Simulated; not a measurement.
# CaSiB3: a trial structure relaxed, part 2 of 3

Where does CaSiB3 go from the start given, CeGa3Cu type (I4mm, No. 107)?

DFT PBE, scalar-relativistic, plane waves, PAW. The steps go on from the part before.

## 3. A loose first relaxation

The input, input.yaml:

```yaml
crystal:
  lattice:
    - [-1.8368293042, 1.8368293042, 4.5122872441]
    - [1.8368293042, -1.8368293042, 4.5122872441]
    - [1.8368293042, 1.8368293042, -4.5122872441]
  atoms:
    - { symbol: Ca, position: [0.1365, 0.1365, 0.0] }
    - { symbol: Si, position: [0.5221, 0.5221, 0.0] }
    - { symbol: B, position: [0.8858, 0.3858, 0.5] }
    - { symbol: B, position: [0.3858, 0.8858, 0.5] }
    - { symbol: B, position: [0.7504, 0.7504, 0.0] }
basis:
  ecutwfc: 420
kpoints:
  mp_grid: { grid: [6, 6, 6] }
hamiltonian:
  xc: pbe
scf:
  occupations: { method: gaussian, width: 0.1 }
  lower_state_search: "off"
output:
  forces: true
  stress: true
  eigenvalues: true
relax:
  adjacent_minimum: "off"
  f_tol: 0.04
  max_steps: 70
  cell: { stress_tol: 0.4 }
```

Command:

```
$ dft run input.yaml --threads 1 --pin off --max-ram 2560MiB --backend cpu --events-out ev --progress --plain --runs-dir out
```

Log:

```text
Warning: RAYON_NUM_THREADS=1 ignored (pool sized by the plan → 1); use --threads N
basis.fft_grid_basis auto: the FFT boxes are laid along the combinations [[1, 0, 1], [0, 1, 1], [0, 0, 1]] of the cell's own vectors, 3.674, 3.674 and 5.207 Å long. The dense box has 25×25×36 points. Along the cell's own vectors, as sized, it would have 36×36×36, 2.07 times as many. Of the 8 symmetry operations that the crystal satisfies within crystal.symmetry.tolerance (time reversal apart; of a slab, those that keep its plane) the dense box along the cell's own vectors carries 8, and the one as laid loses 6 of those. basis.fft_grid_basis: typed keeps the cell's own vectors: state it where this run's energies or levels are differenced outside the engine with another run's, or held beside a run that keeps those vectors.
Engine: dft, aarch64-unknown-linux-gnu
Pseudopotentials: kind: paw
Pseudopotential: Ca, paw, valence charge 10, recommended cutoff 420 eV (normal), Ca.paw
Pseudopotential: Si, paw, valence charge 4, recommended cutoff 420 eV (normal), Si.paw
Pseudopotential: B, paw, valence charge 3, recommended cutoff 420 eV (normal), B.paw
Functional definition: PBE
  parameter kappa = 0.804
  parameter beta = 0.06672455060314922
  exchange = pbe_x(kappa = kappa, mu = beta*pi^2/3)
  correlation = pbe_c(beta = beta)
Crystal: 5 atoms, lattice volume = 60.897 Å³
Basis set: ecut = 420 eV, 1203 PW (Γ), FFT grids on a1+a3, a2+a3, a3, exchange–correlation on 50×50×72 points (8 copies of the dense FFT grid, shifted against one another)
Bands: 17, of which v1, the nominal top of the filled ones, is band 12 counted from 1 (11 counted from 0)
Symmetry: 8 space group operations
Space group: I4mm (ITA 107), of the structure as read, at distance tolerance 3.9e-5 Å
k-points: 30 of 216 (time reversal used)
Non-local potential: Ca, projectors of the file, l = 0: 3, l = 1: 2, l = 2: 2
Non-local potential: Si, projectors of the file, l = 0: 2, l = 1: 2, l = 2: 2
Non-local potential: B, projectors of the file, l = 0: 2, l = 1: 2, l = 2: 1
PAW form: soft (Blöchl's): semilocal exchange-correlation on the pseudo side does not see the compensation charge
PAW one-centre angular grid: Ca, 110 points (default); XC on 64 Gauss nodes
PAW one-centre angular grid: Si, 110 points (default); XC on 64 Gauss nodes
PAW one-centre angular grid: B, 110 points (default); XC on 64 Gauss nodes
Initial density: superposition of atomic densities (neutral atoms: chi_scale 0, normalization atom), corrected by the library's trained network
Initial wavefunctions: pseudopotential atomic-orbital guess
Functional: x = pbe(κ = 0.804, μ = 0.2195149727645171), c = pbe(β = 0.06672455060314922)
SCF iter   1: F=—  HF=-2918.046563 eV  |F-HF|=—  |Δ(HF+E_count)|=         —  Δρ=4.10e-3  dr2=2.12e-2  ethr=1.77e-3  ⟨swp⟩=7.1  Hψ=3246  notcnv=0
preconditioner: auto → Kerker (q_TF=auto, 2.320 Å⁻¹)  [metal: Δε(μ)=0.076 eV  Ē_g=8.196 eV  σ=0.100 eV  W_gap=0.39  n_scr=10 (ndim 8)  ℏωp=18.4 eV  f_vac=0.000  D(μ)=2.71/eV (n_scr^D=32)]
SCF iter   2: F=—  HF=-2918.043721 eV  |F-HF|=—  |Δ(HF+E_count)|=   2.84e-3  Δρ=2.20e-3  dr2=4.07e-3  ethr=9.21e-5  ⟨swp⟩=1.0  Hψ=751  notcnv=0
SCF iter   3: F=—  HF=-2918.042995 eV  |F-HF|=—  |Δ(HF+E_count)|=   7.25e-4  Δρ=6.04e-4  dr2=2.82e-4  ethr=1.77e-5  ⟨swp⟩=2.3  Hψ=680  notcnv=0
SCF iter   4: F=—  HF=-2918.042944 eV  |F-HF|=—  |Δ(HF+E_count)|=   5.13e-5  Δρ=1.19e-4  dr2=1.12e-5  ethr=1.23e-6  ⟨swp⟩=2.5  Hψ=725  notcnv=0
SCF iter   5: F=—  HF=-2918.042933 eV  |F-HF|=—  |Δ(HF+E_count)|=   1.12e-5  Δρ=4.61e-5  dr2=1.68e-6  ethr=4.89e-8  ⟨swp⟩=2.3  Hψ=811  notcnv=0
SCF iter   6: F=-2918.042933 eV  HF=-2918.042933 eV  |F-HF|=2.90e-9  |Δ(HF+E_count)|=   1.64e-7  Δρ=7.67e-6  dr2=4.00e-8  ethr=4.35e-10  ⟨swp⟩=5.9  Hψ=2562  notcnv=0
SCF 1 converged in 6 iterations: F = -2918.042933 eV  dr2 = 4.00e-8
relax step   1: F+E_penalty+E_count = -2918.04293310 eV  Δ(F+E_penalty+E_count) = +0.000e0 eV  max|allowed force component| = 2.884e0 eV/Å  Δτ_max = 0.0000 Å  P = -11.456 GPa  Ω = 60.897 Å³  (6 SCF iters, dr2 threshold 1.00e-7 eV, accepted)
Crystal: 5 atoms, lattice volume = 58.080 Å³
Basis set: ecut = 420 eV, 1131 PW (Γ), FFT grids on a1+a3, a2+a3, a3, exchange–correlation on 50×50×72 points (8 copies of the dense FFT grid, shifted against one another)
Initial density: handed on by an earlier stage of this run
Initial wavefunctions: those handed on with the density
iter 1 solved again at ethr=9.87e-4 eV; its pass at ethr=3.10e-3 eV (dr2=2.27e-1 eV) is discarded
SCF iter   1: F=—  HF=-2918.950510 eV  |F-HF|=—  |Δ(HF+E_count)|=         —  Δρ=1.21e-2  dr2=2.27e-1  ethr=9.87e-4  ⟨swp⟩=1.0  Hψ=3711  notcnv=0
preconditioner: auto → none  [insulator: Δε(μ)=0.125 eV  Ē_g=12.990 eV  σ=0.100 eV  W_gap=0.62  n_scr=10 (ndim 8)  ℏωp=22.3 eV  f_vac=0.000  D(μ)=1.33/eV (n_scr^D=10)  ε∞_Penn≈4.0]
SCF iter   2: F=—  HF=-2918.909915 eV  |F-HF|=—  |Δ(HF+E_count)|=   4.06e-2  Δρ=6.82e-3  dr2=7.86e-2  ethr=9.87e-4  ⟨swp⟩=3.1  Hψ=1000  notcnv=0
SCF iter   3: F=—  HF=-2918.889315 eV  |F-HF|=—  |Δ(HF+E_count)|=   2.06e-2  Δρ=1.86e-3  dr2=1.09e-3  ethr=3.42e-4  ⟨swp⟩=2.3  Hψ=930  notcnv=0  defer=11
SCF iter   4: F=—  HF=-2918.889387 eV  |F-HF|=—  |Δ(HF+E_count)|=   7.29e-5  Δρ=6.11e-4  dr2=2.85e-4  ethr=4.73e-6  ⟨swp⟩=2.1  Hψ=746  notcnv=0  defer=11
SCF iter   5: F=—  HF=-2918.889353 eV  |F-HF|=—  |Δ(HF+E_count)|=   3.45e-5  Δρ=1.67e-4  dr2=1.51e-5  ethr=1.24e-6  ⟨swp⟩=2.0  Hψ=667  notcnv=0  defer=11
SCF iter   6: F=—  HF=-2918.889354 eV  |F-HF|=—  |Δ(HF+E_count)|=   9.20e-7  Δρ=5.73e-5  dr2=8.40e-7  ethr=6.58e-8  ⟨swp⟩=2.1  Hψ=689  notcnv=0  defer=11
SCF iter   7: F=-2918.889354 eV  HF=-2918.889354 eV  |F-HF|=3.99e-9  |Δ(HF+E_count)|=   4.47e-7  Δρ=1.55e-5  dr2=8.29e-8  ethr=2.17e-9  ⟨swp⟩=6.6  Hψ=2437  notcnv=0
the search or the solves at the SCF's close seem to have found levels that the self-consistency loop had missed (the run counts 1). By its estimate they hold under 1e-12 electrons; where the run keeps them, the occupations were computed again with them
SCF 2 converged in 7 iterations: F = -2918.889354 eV  dr2 = 8.29e-8
relax step   2: F+E_penalty+E_count = -2918.88935437 eV  Δ(F+E_penalty+E_count) = -8.464e-1 eV  max|allowed force component| = 1.686e0 eV/Å  Δτ_max = 0.0896 Å  P = -7.131 GPa  Ω = 58.080 Å³  energy of the carried Pulay correction = +2.086e-3 eV  (7 SCF iters, dr2 threshold 5.00e-7 eV, accepted)
Crystal: 5 atoms, lattice volume = 54.586 Å³
Basis set: ecut = 420 eV, 1057 PW (Γ), FFT grids on a1+a3, a2+a3, a3, exchange–correlation on 50×50×72 points (8 copies of the dense FFT grid, shifted against one another)
iter 1 solved again at ethr=3.02e-4 eV; its pass at ethr=3.10e-3 eV (dr2=6.95e-2 eV) is discarded
SCF iter   1: F=—  HF=-2919.133142 eV  |F-HF|=—  |Δ(HF+E_count)|=         —  Δρ=8.12e-3  dr2=7.01e-2  ethr=3.02e-4  ⟨swp⟩=1.0  Hψ=3514  notcnv=0
preconditioner: auto → none  [insulator: Δε(μ)=0.104 eV  Ē_g=13.205 eV  σ=0.100 eV  W_gap=0.52  n_scr=10 (ndim 8)  ℏωp=23.0 eV  f_vac=0.000  D(μ)=1.37/eV (n_scr^D=10)  ε∞_Penn≈4.0]
SCF iter   2: F=—  HF=-2919.116902 eV  |F-HF|=—  |Δ(HF+E_count)|=   1.62e-2  Δρ=3.06e-3  dr2=1.17e-2  ethr=3.02e-4  ⟨swp⟩=2.1  Hψ=892  notcnv=0
SCF iter   3: F=—  HF=-2919.113633 eV  |F-HF|=—  |Δ(HF+E_count)|=   3.27e-3  Δρ=1.40e-3  dr2=4.68e-4  ethr=5.07e-5  ⟨swp⟩=2.1  Hψ=735  notcnv=0
SCF iter   4: F=—  HF=-2919.113766 eV  |F-HF|=—  |Δ(HF+E_count)|=   1.33e-4  Δρ=2.53e-4  dr2=3.83e-5  ethr=2.04e-6  ⟨swp⟩=2.7  Hψ=755  notcnv=0
SCF iter   5: F=—  HF=-2919.113760 eV  |F-HF|=—  |Δ(HF+E_count)|=   6.51e-6  Δρ=6.76e-5  dr2=1.21e-6  ethr=1.67e-7  ⟨swp⟩=2.1  Hψ=804  notcnv=0
SCF iter   6: F=-2919.113760 eV  HF=-2919.113760 eV  |F-HF|=1.91e-7  |Δ(HF+E_count)|=   4.30e-7  Δρ=2.19e-5  dr2=3.04e-7  ethr=2.17e-9  ⟨swp⟩=6.0  Hψ=2384  notcnv=0
SCF 3 converged in 6 iterations: F = -2919.113760 eV  dr2 = 3.04e-7
relax step   3: F+E_penalty+E_count = -2919.11376009 eV  Δ(F+E_penalty+E_count) = -2.244e-1 eV  max|allowed force component| = 3.720e-1 eV/Å  Δτ_max = 0.1077 Å  P = +1.189 GPa  Ω = 54.586 Å³  energy of the carried Pulay correction = +4.816e-3 eV  (6 SCF iters, dr2 threshold 5.00e-7 eV, accepted)
Crystal: 5 atoms, lattice volume = 54.992 Å³
Basis set: ecut = 420 eV, 1073 PW (Γ), FFT grids on a1+a3, a2+a3, a3, exchange–correlation on 50×50×72 points (8 copies of the dense FFT grid, shifted against one another)
iter 1 solved again at ethr=4.54e-5 eV; its pass at ethr=3.10e-3 eV (dr2=1.04e-2 eV) is discarded
SCF iter   1: F=—  HF=-2919.136125 eV  |F-HF|=—  |Δ(HF+E_count)|=         —  Δρ=2.69e-3  dr2=1.04e-2  ethr=4.54e-5  ⟨swp⟩=1.0  Hψ=3422  notcnv=0
preconditioner: auto → Kerker (q_TF=auto, 2.359 Å⁻¹)  [metal: Δε(μ)=0.100 eV  Ē_g=13.206 eV  σ=0.100 eV  W_gap=0.49  n_scr=10 (ndim 8)  ℏωp=22.9 eV  f_vac=0.000  D(μ)=1.48/eV (n_scr^D=10)]
SCF iter   2: F=—  HF=-2919.134072 eV  |F-HF|=—  |Δ(HF+E_count)|=   2.05e-3  Δρ=1.52e-3  dr2=3.46e-3  ethr=4.50e-5  ⟨swp⟩=1.0  Hψ=510  notcnv=0
preconditioner: auto → none  [insulator: Δε(μ)=0.105 eV  Ē_g=13.206 eV  σ=0.100 eV  W_gap=0.51  n_scr=10 (ndim 8)  ℏωp=22.9 eV  f_vac=0.000  D(μ)=1.46/eV (n_scr^D=10)  ε∞_Penn≈4.0]
SCF iter   3: F=—  HF=-2919.132911 eV  |F-HF|=—  |Δ(HF+E_count)|=   1.16e-3  Δρ=2.93e-4  dr2=9.69e-5  ethr=1.51e-5  ⟨swp⟩=2.4  Hψ=766  notcnv=0
SCF iter   4: F=—  HF=-2919.132905 eV  |F-HF|=—  |Δ(HF+E_count)|=   6.11e-6  Δρ=1.25e-4  dr2=1.55e-5  ethr=4.21e-7  ⟨swp⟩=2.0  Hψ=743  notcnv=0
SCF iter   5: F=—  HF=-2919.132901 eV  |F-HF|=—  |Δ(HF+E_count)|=   3.94e-6  Δρ=3.99e-5  dr2=1.08e-6  ethr=6.76e-8  ⟨swp⟩=2.2  Hψ=808  notcnv=0
SCF iter   6: F=-2919.132901 eV  HF=-2919.132901 eV  |F-HF|=8.33e-8  |Δ(HF+E_count)|=   2.07e-7  Δρ=1.22e-5  dr2=1.10e-7  ethr=2.17e-9  ⟨swp⟩=5.2  Hψ=2281  notcnv=0
SCF 4 converged in 6 iterations: F = -2919.132901 eV  dr2 = 1.10e-7
relax step   4: F+E_penalty+E_count = -2919.13290106 eV  Δ(F+E_penalty+E_count) = -1.914e-2 eV  max|allowed force component| = 6.076e-2 eV/Å  Δτ_max = 0.0269 Å  P = -0.110 GPa  Ω = 54.992 Å³  energy of the carried Pulay correction = +4.490e-3 eV  (6 SCF iters, dr2 threshold 5.00e-7 eV, accepted)
Crystal: 5 atoms, lattice volume = 54.937 Å³
iter 1 solved again at ethr=6.87e-7 eV; its pass at ethr=3.10e-3 eV (dr2=1.58e-4 eV) is discarded
SCF iter   1: F=—  HF=-2919.133354 eV  |F-HF|=—  |Δ(HF+E_count)|=         —  Δρ=3.96e-4  dr2=1.70e-4  ethr=6.87e-7  ⟨swp⟩=2.1  Hψ=3171  notcnv=0
preconditioner: auto → none  [insulator: Δε(μ)=0.113 eV  Ē_g=13.212 eV  σ=0.100 eV  W_gap=0.55  n_scr=10 (ndim 8)  ℏωp=23.0 eV  f_vac=0.000  D(μ)=1.45/eV (n_scr^D=10)  ε∞_Penn≈4.0]
SCF iter   2: F=—  HF=-2919.133325 eV  |F-HF|=—  |Δ(HF+E_count)|=   2.87e-5  Δρ=1.73e-4  dr2=2.58e-5  ethr=6.87e-7  ⟨swp⟩=2.0  Hψ=802  notcnv=0
SCF iter   3: F=—  HF=-2919.133319 eV  |F-HF|=—  |Δ(HF+E_count)|=   6.80e-6  Δρ=7.82e-5  dr2=2.07e-6  ethr=1.12e-7  ⟨swp⟩=2.2  Hψ=721  notcnv=0
SCF iter   4: F=—  HF=-2919.133318 eV  |F-HF|=—  |Δ(HF+E_count)|=   2.86e-7  Δρ=2.21e-5  dr2=2.59e-7  ethr=1.00e-9  ⟨swp⟩=5.0  Hψ=2346  notcnv=0
SCF iter   5: F=-2919.133318 eV  HF=-2919.133318 eV  |F-HF|=1.38e-9  |Δ(HF+E_count)|=   5.03e-8  Δρ=4.83e-6  dr2=5.53e-9  ethr=1.00e-9  ⟨swp⟩=4.6  Hψ=1857  notcnv=0
SCF 5 converged in 5 iterations: F = -2919.133318 eV  dr2 = 5.53e-9
relax step   5: F+E_penalty+E_count = -2919.13331818 eV  Δ(F+E_penalty+E_count) = -4.171e-4 eV  max|allowed force component| = 2.194e-2 eV/Å  Δτ_max = 0.0030 Å  P = +0.041 GPa  Ω = 54.937 Å³  energy of the carried Pulay correction = +4.534e-3 eV  (5 SCF iters, dr2 threshold 2.31e-7 eV, accepted)
Initial wavefunctions: pseudopotential atomic-orbital guess (no wavefunctions were taken with the density)
iter 1 solved again at ethr=1.47e-6 eV; its pass at ethr=3.10e-3 eV (dr2=3.39e-4 eV) is discarded
SCF iter   1: F=—  HF=-2919.130940 eV  |F-HF|=—  |Δ(HF+E_count)|=         —  Δρ=1.48e-4  dr2=1.21e-6  ethr=1.47e-6  ⟨swp⟩=2.3  Hψ=4407  notcnv=0
eigensolver tolerance schedule: the retry pair's looser diagonalisation over-reported the residual by 278.17 of it (diagonalisation noise at 0.15 of the residual, at the tolerance the schedule requests for it); recorded, not acted on — ethr = c·dr2/N_el stays at c = 1.0e-1
preconditioner: auto → none  [insulator: Δε(μ)=0.111 eV  Ē_g=13.212 eV  σ=0.100 eV  W_gap=0.54  n_scr=10 (ndim 8)  ℏωp=23.0 eV  f_vac=0.000  D(μ)=1.46/eV (n_scr^D=10)  ε∞_Penn≈4.0]
SCF iter   2: F=—  HF=-2919.130966 eV  |F-HF|=—  |Δ(HF+E_count)|=   2.55e-5  Δρ=7.58e-5  dr2=3.43e-7  ethr=5.27e-9  ⟨swp⟩=2.0  Hψ=773  notcnv=0
SCF iter   3: F=—  HF=-2919.130968 eV  |F-HF|=—  |Δ(HF+E_count)|=   2.78e-6  Δρ=1.39e-5  dr2=2.20e-7  ethr=1.49e-9  ⟨swp⟩=2.0  Hψ=740  notcnv=0
SCF iter   4: F=-2919.130968 eV  HF=-2919.130968 eV  |F-HF|=1.15e-10  |Δ(HF+E_count)|=   2.98e-8  Δρ=1.80e-6  dr2=8.19e-10  ethr=1.39e-11  ⟨swp⟩=3.6  Hψ=2079  notcnv=0
SCF 6 converged in 4 iterations: F = -2919.130968 eV  dr2 = 8.19e-10
relax step   6: F+E_penalty+E_count = -2919.13096836 eV  Δ(F+E_penalty+E_count) = +2.350e-3 eV  max|allowed force component| = 2.268e-2 eV/Å  Δτ_max = 0.0000 Å  P = -0.033 GPa  Ω = 54.937 Å³  stress off target by 6.63e-2 GPa  SCF on the basis re-selected at this cell (its energy is not comparable with the rows above)  (4 SCF iters)
basis re-selected at this cell: Δ(F+E_penalty+E_count) = +2.350e-3 eV, ΔP = -0.074 GPa vs the last step (what re-selecting the basis moved, of the pressure what is left beyond the Pulay correction that the steps carried, after the strain that the cell walked since its last selection, with what the two solves' SCF thresholds leave and, on support functions, any second-order correction that the steps lacked; it is no measure of the basis error at this ecutwfc). This SCF's stress stands 6.63e-2 GPa from its target on what of the cell is left free (relax.cell.stress_tol is 4.00e-1 GPa) and its largest allowed force component is 2.27e-2 eV/Å (relax.f_tol is 4.00e-2 eV/Å): within both
SCF converged after 4 iterations
Free energy (F): -2919.130968 eV
Harris-Foulkes:  -2919.130968 eV  (|F-HF|=1.15e-10)
Internal energy: -2919.123679 eV  (E = F + TS)
E sigma→0 (E₀):  -2919.127324 eV
Entropy (-TS):   -0.007290 eV (-1.458 meV/atom)
Fermi energy:    11.406083 eV
--- Per-component energies (eV) ---
  E_band       = -37.673052
  E_kinetic    = 462.442526
  E_local      = -664.182372  (includes V_loc(G=0)·N_el)
  E_nonlocal   = 125.284441
  E_hartree    = 223.904274
  E_xc         = -289.891136
  E_vxc        = -334.099050  (∫ρ·V_xc dr)
  E_paw        = -1606.788198  (= ΣΔE_a)
  E_vpaw       = -74.927264  (= ΣTr[D̂ρ^β])
  E_aug_tail   = -0.000007  (compensation charges beyond the density's cutoff)
  E_ewald      = -1169.893207
  E_smearing   = -0.007290  (= −TS)
  E_closure    = -0.000000  (closes the sum)
  Σ components = -2919.130968   (vs F -2919.130968, Δ=0.00e0)
--- Forces (eV/Å), atoms counted from 1 ---
  atom   1  Ca     0.00000000     0.00000000     0.01007432
  atom   2  Si    -0.00000000    -0.00000000    -0.01932816
  atom   3  B      0.00000000     0.00000000    -0.00670928
  atom   4  B     -0.00000000     0.00000000    -0.00670928
  atom   5  B      0.00000000    -0.00000000     0.02267853
  max |Σ_I F_I| component: 6.12e-6 eV/Å
--- Stress (GPa, compression-positive) ---
       -0.066280       0.000000       0.000000
        0.000000      -0.066280       0.000000
        0.000000       0.000000       0.034111
  P = ⅓ Tr σ = -0.0328 GPa (-0.328 kbar)
--- Band table (eV; the first three rows and the last of 30) ---
  k-point 0: bands = ["-29.0839", "-10.3104", "-10.1522", "-10.1522", "-2.3911", "5.0787", "5.2821", "6.1214", "6.1214", "8.3243", "9.6874", "10.7191", "10.7191", "11.9267", "15.0681", "16.0079", "16.0079"]
  k-point 1: bands = ["-29.0756", "-10.2989", "-10.2256", "-10.2026", "-1.8091", "4.2062", "4.6395", "5.3840", "6.8786", "8.3063", "8.6586", "10.7294", "12.7663", "13.0217", "14.0009", "15.7971", "16.1788"]
  k-point 2: bands = ["-29.0592", "-10.3344", "-10.3027", "-10.2787", "-0.2759", "3.2776", "3.2840", "4.5126", "6.7823", "7.4167", "7.5314", "12.7476", "14.1939", "14.6671", "15.4517", "15.5970", "16.4959"]
  k-point 29: bands = ["-29.0819", "-10.4191", "-10.1625", "-10.1625", "-1.1814", "1.1767", "6.1725", "6.1725", "7.2998", "10.5111", "10.9247", "12.1868", "12.1868", "12.5176", "13.9192", "13.9192", "15.1860"]
--- Relaxed structure (5 steps of the walk, 5 accepted, 1 SCFs on fresh bases) ---
  F+E_penalty+E_count = -2919.13096836 eV   max|allowed force component| = 2.268e-2 eV/Å   (the final SCF, on the basis selected at the relaxed cell)
  cell:  # Å, volume = 54.9366 Å³
    - [-1.8239562394067539, 1.8239562394067539, 4.128317544515381]
    - [1.8239562394067539, -1.8239562394067539, 4.128317544515381]
    - [1.8239562394067539, 1.8239562394067539, -4.128317544515381]
  atoms:
    - { symbol: Ca, position: [0.1435265953501355, 0.1435265953501355, 5.8652486753133745e-36] }
    - { symbol: Si, position: [0.5088157600740848, 0.5088157600740848, -4.6010609885569345e-34] }
    - { symbol: B, position: [0.8781108257933391, 0.378110825793339, 0.5000000000000001] }
    - { symbol: B, position: [0.378110825793339, 0.8781108257933391, 0.5000000000000001] }
    - { symbol: B, position: [0.7720359929891015, 0.7720359929891015, 2.638583345118319e-33] }
```

It took 25 s on 1 thread of Arm Neoverse V1, shared host; peak memory 0.34 GiB.

Step by step:

| step | energy from step 1 (eV/cell) | largest force component (eV/Å) | pressure (GPa) | volume (Å³) |
| --- | --- | --- | --- | --- |
| 1 | 0.0000 | 2.8844 | -11.46 | 60.90 |
| 2 | -0.8464 | 1.6863 | -7.13 | 58.08 |
| 3 | -1.0708 | 0.3720 | 1.19 | 54.59 |
| 4 | -1.0900 | 0.0608 | -0.11 | 54.99 |
| 5 | -1.0904 | 0.0219 | 0.04 | 54.94 |
| 6 | -1.0880 | 0.0227 | -0.03 | 54.94 |

Step 1 is the start. Step 6 repeats the geometry before it on a plane-wave basis chosen anew for that cell, so its energy need not be comparable with the rows above.

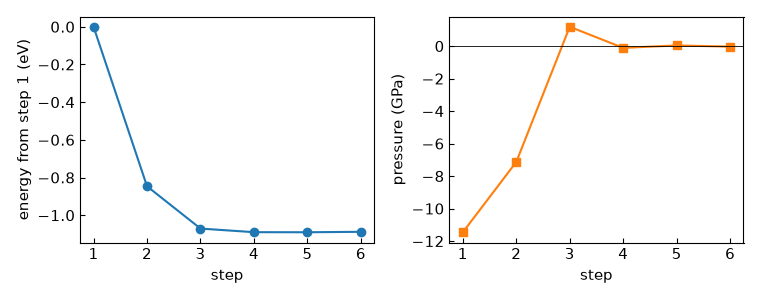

Energy and pressure along the relaxation.

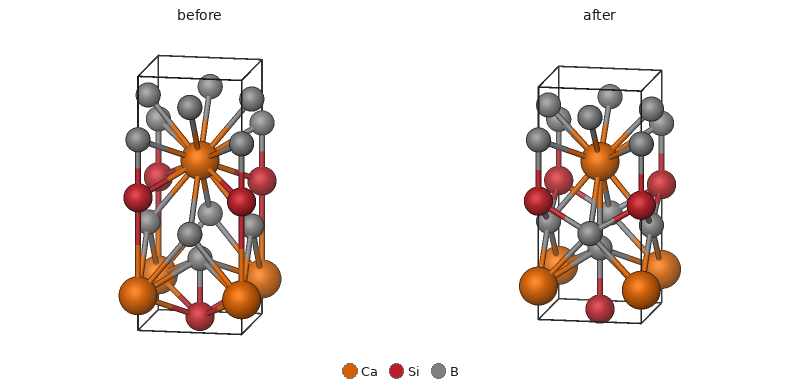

The structure before (left) and after (right) the relaxation, drawn at the same scale.

Lengths and angles in the start's conventional setting:

|  | before | after | change |
| --- | --- | --- | --- |
| a (Å) | 3.674 | 3.648 | -0.7 % |
| b (Å) | 3.674 | 3.648 | -0.7 % |
| c (Å) | 9.025 | 8.257 | -8.5 % |
| volume (Å³/atom) | 12.18 | 10.99 | -9.8 % |
| shortest distance (Å) | 2.060 | 2.023 | -1.8 % |
| space group (0.01 Å) | I4mm | I4mm | same |

The run keeps the 8 symmetry operations of the start, so it could not have lowered the symmetry.

(Part 2 of 3 ends here.)
